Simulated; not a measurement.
## Molecular dynamics, with input and output: AlSiNH8O (part 1 of 5)

System: AlSiNH8O.
Method: RKS PBE-D4/6-31G*.

It belongs to a series of runs on one base structure; here: dynamics from the highest image of the converged band. Figures and captions count atoms from 1; the log counts them from 0 in places.

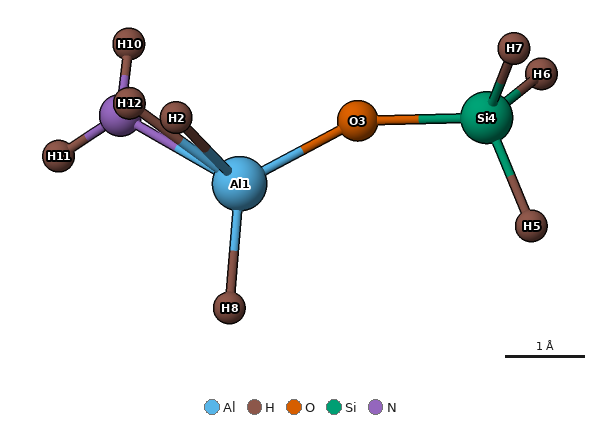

Fig. 1: The structure as given in the input (ball-and-stick view, seen at a tilt; atoms are numbered from 1 in the order of the input). Sticks mark near contacts. Bond lengths as drawn: Al–H 1.59 to 1.85 Å, Al–N 1.91 Å, Al–O 1.73 Å, H–N 1.02 Å, H–Si 1.50 to 1.51 Å and O–Si 1.65 Å.

### Input
```yaml
crystal:
  periodic: [false, false, false]
  atoms:
    - { symbol: Al, position_ang: [0.012382, 0.363339, -0.047062] }
    - { symbol: H, position_ang: [-0.165619, -0.028973, 1.749047] }
    - { symbol: O, position_ang: [1.559174, -0.192557, -0.576574] }
    - { symbol: Si, position_ang: [2.427627, -1.420673, -1.264507] }
    - { symbol: H, position_ang: [1.592848, -2.242422, -2.210678] }
    - { symbol: H, position_ang: [3.577488, -0.853679, -2.047149] }
    - { symbol: H, position_ang: [2.98819, -2.343689, -0.21745] }
    - { symbol: H, position_ang: [-1.35768, -0.028088, -0.763559] }
    - { symbol: "N", position_ang: [0.067893, 2.081923, 0.783679] }
    - { symbol: H, position_ang: [0.965158, 2.539553, 0.970165] }
    - { symbol: H, position_ang: [-0.661147, 2.787627, 0.646094] }
    - { symbol: H, position_ang: [-0.135313, 0.98104, 1.680693] }
basis:
  gaussian: { orbitals: "6-31G*" }
hamiltonian:
  xc: pbe
  dispersion: d4
md:
  timestep: 0.5
  n_steps: 200
  ensemble: nve
  temperature: 300.0
  initial_velocities: maxwell_boltzmann
  seed: 6217
```

Machine: 2 threads of AMD EPYC (Zen 3), 32 GiB of memory available, shared host.

Run as:
```bash
dft run input.yaml --threads 2 --pin off --max-ram 3072MiB --backend cpu --events-out ev --progress --plain --runs-dir out
```

### Log
```
Engine: dft, x86_64-unknown-linux-gnu
Functional definition: PBE
  parameter kappa = 0.804
  parameter beta = 0.06672455060314922
  exchange = pbe_x(kappa = kappa, mu = beta*pi^2/3)
  correlation = pbe_c(beta = beta)
1093 factors; their error is unknown
mean field evaluation 1: about -18116.9750 eV, gradient 8.4e1 eV
mean field evaluation 2: about -18044.2818 eV, gradient 1.9e2 eV
mean field evaluation 4: about -18129.0758 eV, gradient 2.3e1 eV
mean field evaluation 8: about -18130.0836 eV, gradient 1.4e-1 eV
mean field evaluation 16: about -18130.0242 eV, gradient 5.9e-5 eV
mean field -18130.02424280 eV, -666.2661019509 hartree, gradient 5.9e-5 eV, S^2 0.000000; 0 other end points of the search recorded, 0 dependent functions left out
the calculation of the forces begins
reference -18130.02429276 eV, -666.2661037871 hartree; 25, 25 occupied and 59, 59 virtual orbitals, 1093 factors
md step     0: t =     0.00 fs  T =   300.0 K  F+E_penalty+E_count = -18130.23991445 eV  E_kin = 0.387780 eV  conserved = -18129.85213445 eV  (25 SCF iters)
these checks for a lower state are left out or cut short: starts, cluster_reference, orbital_swaps, neighbouring_geometries, increment
1093 factors; their error is unknown
mean field -18130.00959464 eV, -666.2655636412 hartree, gradient 1.9e-5 eV, S^2 0.000000; 0 other end points of the search recorded, 0 dependent functions left out
the calculation of the forces begins
reference -18130.00964463 eV, -666.2655654783 hartree; 25, 25 occupied and 59, 59 virtual orbitals, 1093 factors
md step     1: t =     0.50 fs  T =   289.0 K  F+E_penalty+E_count = -18130.22552793 eV  E_kin = 0.373548 eV  conserved = -18129.85198004 eV  (27 SCF iters)
[... from here on the SCF iterations and repeated set-up lines of each step are left out, up to the last step ...]
md step     2: t =     1.00 fs  T =   259.6 K  F+E_penalty+E_count = -18130.18665917 eV  E_kin = 0.335539 eV  conserved = -18129.85112032 eV  (27 SCF iters)
md step     3: t =     1.50 fs  T =   222.2 K  F+E_penalty+E_count = -18130.13714768 eV  E_kin = 0.287252 eV  conserved = -18129.84989567 eV  (28 SCF iters)
md step     4: t =     2.00 fs  T =   191.0 K  F+E_penalty+E_count = -18130.09589204 eV  E_kin = 0.246865 eV  conserved = -18129.84902717 eV  (28 SCF iters)
md step     5: t =     2.50 fs  T =   175.7 K  F+E_penalty+E_count = -18130.07614013 eV  E_kin = 0.227075 eV  conserved = -18129.84906527 eV  (29 SCF iters)
md step     6: t =     3.00 fs  T =   176.1 K  F+E_penalty+E_count = -18130.07751235 eV  E_kin = 0.227643 eV  conserved = -18129.84986974 eV  (29 SCF iters)
md step     7: t =     3.50 fs  T =   183.5 K  F+E_penalty+E_count = -18130.08793118 eV  E_kin = 0.237147 eV  conserved = -18129.85078389 eV  (29 SCF iters)
md step     8: t =     4.00 fs  T =   187.1 K  F+E_penalty+E_count = -18130.09313281 eV  E_kin = 0.241881 eV  conserved = -18129.85125173 eV  (30 SCF iters)
md step     9: t =     4.50 fs  T =   181.0 K  F+E_penalty+E_count = -18130.08514021 eV  E_kin = 0.233990 eV  conserved = -18129.85115061 eV  (28 SCF iters)
md step    10: t =     5.00 fs  T =   165.5 K  F+E_penalty+E_count = -18130.06460107 eV  E_kin = 0.213926 eV  conserved = -18129.85067459 eV  (29 SCF iters)
md step    11: t =     5.50 fs  T =   145.5 K  F+E_penalty+E_count = -18130.03822236 eV  E_kin = 0.188131 eV  conserved = -18129.85009159 eV  (29 SCF iters)
md step    12: t =     6.00 fs  T =   127.8 K  F+E_penalty+E_count = -18130.01475286 eV  E_kin = 0.165149 eV  conserved = -18129.84960350 eV  (29 SCF iters)
md step    13: t =     6.50 fs  T =   117.9 K  F+E_penalty+E_count = -18130.00174243 eV  E_kin = 0.152422 eV  conserved = -18129.84932053 eV  (31 SCF iters)
md step    14: t =     7.00 fs  T =   119.4 K  F+E_penalty+E_count = -18130.00364278 eV  E_kin = 0.154356 eV  conserved = -18129.84928635 eV  (30 SCF iters)
md step    15: t =     7.50 fs  T =   132.7 K  F+E_penalty+E_count = -18130.02098424 eV  E_kin = 0.171479 eV  conserved = -18129.84950569 eV  (30 SCF iters)
md step    16: t =     8.00 fs  T =   155.0 K  F+E_penalty+E_count = -18130.05024865 eV  E_kin = 0.200292 eV  conserved = -18129.84995654 eV  (30 SCF iters)
md step    17: t =     8.50 fs  T =   180.8 K  F+E_penalty+E_count = -18130.08426682 eV  E_kin = 0.233686 eV  conserved = -18129.85058093 eV  (28 SCF iters)
md step    18: t =     9.00 fs  T =   202.7 K  F+E_penalty+E_count = -18130.11327645 eV  E_kin = 0.262020 eV  conserved = -18129.85125677 eV  (29 SCF iters)
md step    19: t =     9.50 fs  T =   212.9 K  F+E_penalty+E_count = -18130.12702279 eV  E_kin = 0.275252 eV  conserved = -18129.85177063 eV  (28 SCF iters)
md step    20: t =    10.00 fs  T =   206.1 K  F+E_penalty+E_count = -18130.11820602 eV  E_kin = 0.266366 eV  conserved = -18129.85183989 eV  (27 SCF iters)
md step    21: t =    10.50 fs  T =   182.2 K  F+E_penalty+E_count = -18130.08675092 eV  E_kin = 0.235497 eV  conserved = -18129.85125412 eV  (29 SCF iters)
md step    22: t =    11.00 fs  T =   148.9 K  F+E_penalty+E_count = -18130.04263032 eV  E_kin = 0.192504 eV  conserved = -18129.85012651 eV  (30 SCF iters)
md step    23: t =    11.50 fs  T =   119.6 K  F+E_penalty+E_count = -18130.00365009 eV  E_kin = 0.154630 eV  conserved = -18129.84901997 eV  (29 SCF iters)
md step    24: t =    12.00 fs  T =   106.9 K  F+E_penalty+E_count = -18129.98681117 eV  E_kin = 0.138190 eV  conserved = -18129.84862126 eV  (30 SCF iters)
md step    25: t =    12.50 fs  T =   115.4 K  F+E_penalty+E_count = -18129.99824109 eV  E_kin = 0.149109 eV  conserved = -18129.84913173 eV  (30 SCF iters)
md step    26: t =    13.00 fs  T =   139.4 K  F+E_penalty+E_count = -18130.03026691 eV  E_kin = 0.180184 eV  conserved = -18129.85008245 eV  (30 SCF iters)
md step    27: t =    13.50 fs  T =   168.2 K  F+E_penalty+E_count = -18130.06816904 eV  E_kin = 0.217355 eV  conserved = -18129.85081395 eV  (29 SCF iters)
md step    28: t =    14.00 fs  T =   192.6 K  F+E_penalty+E_count = -18130.10000850 eV  E_kin = 0.249015 eV  conserved = -18129.85099376 eV  (29 SCF iters)
md step    29: t =    14.50 fs  T =   209.9 K  F+E_penalty+E_count = -18130.12203134 eV  E_kin = 0.271344 eV  conserved = -18129.85068688 eV  (29 SCF iters)
md step    30: t =    15.00 fs  T =   222.8 K  F+E_penalty+E_count = -18130.13816929 eV  E_kin = 0.288026 eV  conserved = -18129.85014298 eV  (29 SCF iters)
md step    31: t =    15.50 fs  T =   237.4 K  F+E_penalty+E_count = -18130.15647137 eV  E_kin = 0.306860 eV  conserved = -18129.84961102 eV  (29 SCF iters)
md step    32: t =    16.00 fs  T =   259.9 K  F+E_penalty+E_count = -18130.18527090 eV  E_kin = 0.335992 eV  conserved = -18129.84927875 eV  (29 SCF iters)
md step    33: t =    16.50 fs  T =   294.7 K  F+E_penalty+E_count = -18130.23019190 eV  E_kin = 0.380905 eV  conserved = -18129.84928698 eV  (30 SCF iters, 3 dispersion substeps)
md step    34: t =    17.00 fs  T =   342.1 K  F+E_penalty+E_count = -18130.29195030 eV  E_kin = 0.442202 eV  conserved = -18129.84974813 eV  (30 SCF iters, 3 dispersion substeps)
md step    35: t =    17.50 fs  T =   397.7 K  F+E_penalty+E_count = -18130.36475940 eV  E_kin = 0.514038 eV  conserved = -18129.85072154 eV  (29 SCF iters, 3 dispersion substeps)
md step    36: t =    18.00 fs  T =   451.6 K  F+E_penalty+E_count = -18130.43578880 eV  E_kin = 0.583692 eV  conserved = -18129.85209674 eV  (28 SCF iters, 3 dispersion substeps)
md step    37: t =    18.50 fs  T =   490.4 K  F+E_penalty+E_count = -18130.48735996 eV  E_kin = 0.633954 eV  conserved = -18129.85340580 eV  (28 SCF iters, 3 dispersion substeps)
md step    38: t =    19.00 fs  T =   503.3 K  F+E_penalty+E_count = -18130.50430684 eV  E_kin = 0.650527 eV  conserved = -18129.85377936 eV  (28 SCF iters, 3 dispersion substeps)
md step    39: t =    19.50 fs  T =   490.4 K  F+E_penalty+E_count = -18130.48633964 eV  E_kin = 0.633847 eV  conserved = -18129.85249286 eV  (27 SCF iters, 3 dispersion substeps)
md step    40: t =    20.00 fs  T =   469.4 K  F+E_penalty+E_count = -18130.45689025 eV  E_kin = 0.606804 eV  conserved = -18129.85008610 eV  (28 SCF iters, 3 dispersion substeps)
md step    41: t =    20.50 fs  T =   468.1 K  F+E_penalty+E_count = -18130.45361477 eV  E_kin = 0.605101 eV  conserved = -18129.84851371 eV  (27 SCF iters, 3 dispersion substeps)
md step    42: t =    21.00 fs  T =   504.0 K  F+E_penalty+E_count = -18130.50056431 eV  E_kin = 0.651438 eV  conserved = -18129.84912646 eV  (27 SCF iters, 3 dispersion substeps)
md step    43: t =    21.50 fs  T =   571.1 K  F+E_penalty+E_count = -18130.58942228 eV  E_kin = 0.738258 eV  conserved = -18129.85116391 eV  (27 SCF iters, 3 dispersion substeps)
md step    44: t =    22.00 fs  T =   647.0 K  F+E_penalty+E_count = -18130.68941146 eV  E_kin = 0.836320 eV  conserved = -18129.85309111 eV  (27 SCF iters, 3 dispersion substeps)
md step    45: t =    22.50 fs  T =   708.0 K  F+E_penalty+E_count = -18130.76925388 eV  E_kin = 0.915120 eV  conserved = -18129.85413397 eV  (29 SCF iters, 3 dispersion substeps)
md step    46: t =    23.00 fs  T =   739.4 K  F+E_penalty+E_count = -18130.80997455 eV  E_kin = 0.955761 eV  conserved = -18129.85421328 eV  (28 SCF iters, 3 dispersion substeps)
md step    47: t =    23.50 fs  T =   738.0 K  F+E_penalty+E_count = -18130.80739439 eV  E_kin = 0.953878 eV  conserved = -18129.85351642 eV  (30 SCF iters, 3 dispersion substeps)
md step    48: t =    24.00 fs  T =   709.8 K  F+E_penalty+E_count = -18130.76986738 eV  E_kin = 0.917519 eV  conserved = -18129.85234806 eV  (30 SCF iters, 3 dispersion substeps)
md step    49: t =    24.50 fs  T =   667.5 K  F+E_penalty+E_count = -18130.71384793 eV  E_kin = 0.862812 eV  conserved = -18129.85103570 eV  (30 SCF iters, 3 dispersion substeps)
md step    50: t =    25.00 fs  T =   625.9 K  F+E_penalty+E_count = -18130.65884415 eV  E_kin = 0.809001 eV  conserved = -18129.84984361 eV  (29 SCF iters, 3 dispersion substeps)
md step    51: t =    25.50 fs  T =   598.9 K  F+E_penalty+E_count = -18130.62310947 eV  E_kin = 0.774159 eV  conserved = -18129.84895056 eV  (29 SCF iters, 3 dispersion substeps)
md step    52: t =    26.00 fs  T =   597.3 K  F+E_penalty+E_count = -18130.62055125 eV  E_kin = 0.772075 eV  conserved = -18129.84847664 eV  (29 SCF iters, 3 dispersion substeps)
md step    53: t =    26.50 fs  T =   626.7 K  F+E_penalty+E_count = -18130.65858589 eV  E_kin = 0.810068 eV  conserved = -18129.84851815 eV  (30 SCF iters, 3 dispersion substeps)
md step    54: t =    27.00 fs  T =   686.5 K  F+E_penalty+E_count = -18130.73649309 eV  E_kin = 0.887328 eV  conserved = -18129.84916512 eV  (30 SCF iters, 3 dispersion substeps)
md step    55: t =    27.50 fs  T =   768.7 K  F+E_penalty+E_count = -18130.84408983 eV  E_kin = 0.993615 eV  conserved = -18129.85047475 eV  (30 SCF iters, 3 dispersion substeps)
md step    56: t =    28.00 fs  T =   857.8 K  F+E_penalty+E_count = -18130.96120254 eV  E_kin = 1.108829 eV  conserved = -18129.85237315 eV  (30 SCF iters, 3 dispersion substeps)
md step    57: t =    28.50 fs  T =   932.3 K  F+E_penalty+E_count = -18131.05950159 eV  E_kin = 1.205041 eV  conserved = -18129.85446035 eV  (26 SCF iters, 3 dispersion substeps)
md step    58: t =    29.00 fs  T =   969.9 K  F+E_penalty+E_count = -18131.10949596 eV  E_kin = 1.253682 eV  conserved = -18129.85581347 eV  (28 SCF iters, 3 dispersion substeps)
md step    59: t =    29.50 fs  T =   959.1 K  F+E_penalty+E_count = -18131.09492348 eV  E_kin = 1.239736 eV  conserved = -18129.85518753 eV  (29 SCF iters, 3 dispersion substeps)
md step    60: t =    30.00 fs  T =   911.4 K  F+E_penalty+E_count = -18131.03028006 eV  E_kin = 1.178136 eV  conserved = -18129.85214363 eV  (28 SCF iters, 3 dispersion substeps)
md step    61: t =    30.50 fs  T =   863.5 K  F+E_penalty+E_count = -18130.96456527 eV  E_kin = 1.116105 eV  conserved = -18129.84846065 eV  (27 SCF iters, 3 dispersion substeps)
md step    62: t =    31.00 fs  T =   855.9 K  F+E_penalty+E_count = -18130.95355457 eV  E_kin = 1.106376 eV  conserved = -18129.84717844 eV  (27 SCF iters, 3 dispersion substeps)
md step    63: t =    31.50 fs  T =   903.1 K  F+E_penalty+E_count = -18131.01654397 eV  E_kin = 1.167355 eV  conserved = -18129.84918855 eV  (26 SCF iters, 3 dispersion substeps)
md step    64: t =    32.00 fs  T =   983.3 K  F+E_penalty+E_count = -18131.12348286 eV  E_kin = 1.271051 eV  conserved = -18129.85243214 eV  (27 SCF iters, 3 dispersion substeps)
md step    65: t =    32.50 fs  T =  1059.0 K  F+E_penalty+E_count = -18131.22354141 eV  E_kin = 1.368838 eV  conserved = -18129.85470325 eV  (27 SCF iters, 3 dispersion substeps)
md step    66: t =    33.00 fs  T =  1100.8 K  F+E_penalty+E_count = -18131.27829664 eV  E_kin = 1.422950 eV  conserved = -18129.85534639 eV  (28 SCF iters, 3 dispersion substeps)
md step    67: t =    33.50 fs  T =  1097.9 K  F+E_penalty+E_count = -18131.27385229 eV  E_kin = 1.419123 eV  conserved = -18129.85472948 eV  (29 SCF iters, 3 dispersion substeps)
md step    68: t =    34.00 fs  T =  1054.8 K  F+E_penalty+E_count = -18131.21680246 eV  E_kin = 1.363377 eV  conserved = -18129.85342571 eV  (29 SCF iters, 3 dispersion substeps)
md step    69: t =    34.50 fs  T =   985.5 K  F+E_penalty+E_count = -18131.12575586 eV  E_kin = 1.273859 eV  conserved = -18129.85189655 eV  (29 SCF iters, 3 dispersion substeps)
md step    70: t =    35.00 fs  T =   907.8 K  F+E_penalty+E_count = -18131.02393041 eV  E_kin = 1.173474 eV  conserved = -18129.85045605 eV  (29 SCF iters, 3 dispersion substeps)
md step    71: t =    35.50 fs  T =   839.0 K  F+E_penalty+E_count = -18130.93384304 eV  E_kin = 1.084533 eV  conserved = -18129.84930965 eV  (30 SCF iters, 3 dispersion substeps)
md step    72: t =    36.00 fs  T =   793.1 K  F+E_penalty+E_count = -18130.87370272 eV  E_kin = 1.025106 eV  conserved = -18129.84859713 eV  (30 SCF iters, 3 dispersion substeps)
md step    73: t =    36.50 fs  T =   778.6 K  F+E_penalty+E_count = -18130.85490193 eV  E_kin = 1.006469 eV  conserved = -18129.84843249 eV  (30 SCF iters, 3 dispersion substeps)
md step    74: t =    37.00 fs  T =   797.7 K  F+E_penalty+E_count = -18130.88006553 eV  E_kin = 1.031142 eV  conserved = -18129.84892354 eV  (29 SCF iters, 3 dispersion substeps)
md step    75: t =    37.50 fs  T =   844.2 K  F+E_penalty+E_count = -18130.94141622 eV  E_kin = 1.091266 eV  conserved = -18129.85015013 eV  (29 SCF iters, 3 dispersion substeps)
md step    76: t =    38.00 fs  T =   903.5 K  F+E_penalty+E_count = -18131.01988976 eV  E_kin = 1.167832 eV  conserved = -18129.85205785 eV  (27 SCF iters, 3 dispersion substeps)
md step    77: t =    38.50 fs  T =   953.4 K  F+E_penalty+E_count = -18131.08666046 eV  E_kin = 1.232414 eV  conserved = -18129.85424687 eV  (29 SCF iters, 3 dispersion substeps)
md step    78: t =    39.00 fs  T =   970.4 K  F+E_penalty+E_count = -18131.11008451 eV  E_kin = 1.254314 eV  conserved = -18129.85577021 eV  (28 SCF iters, 3 dispersion substeps)
md step    79: t =    39.50 fs  T =   939.9 K  F+E_penalty+E_count = -18131.07034456 eV  E_kin = 1.214974 eV  conserved = -18129.85537041 eV  (29 SCF iters, 3 dispersion substeps)
md step    80: t =    40.00 fs  T =   869.9 K  F+E_penalty+E_count = -18130.97712204 eV  E_kin = 1.124487 eV  conserved = -18129.85263511 eV  (27 SCF iters, 3 dispersion substeps)
md step    81: t =    40.50 fs  T =   792.3 K  F+E_penalty+E_count = -18130.87341158 eV  E_kin = 1.024170 eV  conserved = -18129.84924143 eV  (27 SCF iters, 3 dispersion substeps)
md step    82: t =    41.00 fs  T =   744.5 K  F+E_penalty+E_count = -18130.81018283 eV  E_kin = 0.962326 eV  conserved = -18129.84785668 eV  (27 SCF iters, 3 dispersion substeps)
md step    83: t =    41.50 fs  T =   742.4 K  F+E_penalty+E_count = -18130.80883066 eV  E_kin = 0.959625 eV  conserved = -18129.84920573 eV  (27 SCF iters, 3 dispersion substeps)
md step    84: t =    42.00 fs  T =   772.5 K  F+E_penalty+E_count = -18130.85028687 eV  E_kin = 0.998578 eV  conserved = -18129.85170894 eV  (27 SCF iters, 3 dispersion substeps)
md step    85: t =    42.50 fs  T =   806.7 K  F+E_penalty+E_count = -18130.89641852 eV  E_kin = 1.042724 eV  conserved = -18129.85369404 eV  (27 SCF iters, 3 dispersion substeps)
md step    86: t =    43.00 fs  T =   820.4 K  F+E_penalty+E_count = -18130.91492453 eV  E_kin = 1.060402 eV  conserved = -18129.85452230 eV  (28 SCF iters, 3 dispersion substeps)
md step    87: t =    43.50 fs  T =   801.6 K  F+E_penalty+E_count = -18130.89037394 eV  E_kin = 1.036099 eV  conserved = -18129.85427452 eV  (28 SCF iters, 3 dispersion substeps)
md step    88: t =    44.00 fs  T =   751.1 K  F+E_penalty+E_count = -18130.82412579 eV  E_kin = 0.970843 eV  conserved = -18129.85328261 eV  (28 SCF iters, 3 dispersion substeps)
md step    89: t =    44.50 fs  T =   679.1 K  F+E_penalty+E_count = -18130.72973198 eV  E_kin = 0.877817 eV  conserved = -18129.85191466 eV  (28 SCF iters, 3 dispersion substeps)
md step    90: t =    45.00 fs  T =   601.0 K  F+E_penalty+E_count = -18130.62732646 eV  E_kin = 0.776820 eV  conserved = -18129.85050680 eV  (29 SCF iters, 3 dispersion substeps)
md step    91: t =    45.50 fs  T =   533.0 K  F+E_penalty+E_count = -18130.53827329 eV  E_kin = 0.688939 eV  conserved = -18129.84933397 eV  (29 SCF iters, 3 dispersion substeps)
md step    92: t =    46.00 fs  T =   489.0 K  F+E_penalty+E_count = -18130.48064627 eV  E_kin = 0.632049 eV  conserved = -18129.84859689 eV  (29 SCF iters, 3 dispersion substeps)
md step    93: t =    46.50 fs  T =   477.6 K  F+E_penalty+E_count = -18130.46582911 eV  E_kin = 0.617397 eV  conserved = -18129.84843248 eV  (29 SCF iters, 3 dispersion substeps)
md step    94: t =    47.00 fs  T =   500.7 K  F+E_penalty+E_count = -18130.49617554 eV  E_kin = 0.647243 eV  conserved = -18129.84893240 eV  (29 SCF iters, 3 dispersion substeps)
md step    95: t =    47.50 fs  T =   551.9 K  F+E_penalty+E_count = -18130.56355599 eV  E_kin = 0.713425 eV  conserved = -18129.85013079 eV  (29 SCF iters, 3 dispersion substeps)
md step    96: t =    48.00 fs  T =   616.7 K  F+E_penalty+E_count = -18130.64906384 eV  E_kin = 0.797139 eV  conserved = -18129.85192530 eV  (26 SCF iters, 3 dispersion substeps)
md step    97: t =    48.50 fs  T =   674.0 K  F+E_penalty+E_count = -18130.72509842 eV  E_kin = 0.871169 eV  conserved = -18129.85392969 eV  (29 SCF iters, 3 dispersion substeps)
md step    98: t =    49.00 fs  T =   701.3 K  F+E_penalty+E_count = -18130.76186592 eV  E_kin = 0.906494 eV  conserved = -18129.85537213 eV  (29 SCF iters, 3 dispersion substeps)
md step    99: t =    49.50 fs  T =   683.9 K  F+E_penalty+E_count = -18130.73936079 eV  E_kin = 0.884054 eV  conserved = -18129.85530726 eV  (29 SCF iters, 3 dispersion substeps)
md step   100: t =    50.00 fs  T =   624.8 K  F+E_penalty+E_count = -18130.66099553 eV  E_kin = 0.807620 eV  conserved = -18129.85337587 eV  (29 SCF iters, 3 dispersion substeps)
md step   101: t =    50.50 fs  T =   547.1 K  F+E_penalty+E_count = -18130.55776684 eV  E_kin = 0.707206 eV  conserved = -18129.85056122 eV  (29 SCF iters, 3 dispersion substeps)
md step   102: t =    51.00 fs  T =   483.1 K  F+E_penalty+E_count = -18130.47317025 eV  E_kin = 0.624499 eV  conserved = -18129.84867173 eV  (27 SCF iters, 3 dispersion substeps)
md step   103: t =    51.50 fs  T =   455.0 K  F+E_penalty+E_count = -18130.43686296 eV  E_kin = 0.588158 eV  conserved = -18129.84870519 eV  (28 SCF iters, 3 dispersion substeps)
md step   104: t =    52.00 fs  T =   463.6 K  F+E_penalty+E_count = -18130.44949895 eV  E_kin = 0.599307 eV  conserved = -18129.85019175 eV  (28 SCF iters, 3 dispersion substeps)
```

Run time: the PBE-D4/6-31G* dynamics run behind this (12 atoms in its input) took 5.7 min on 2 threads of AMD EPYC 7R43 (Zen 3). The machine was shared with other jobs. The program was a development build.
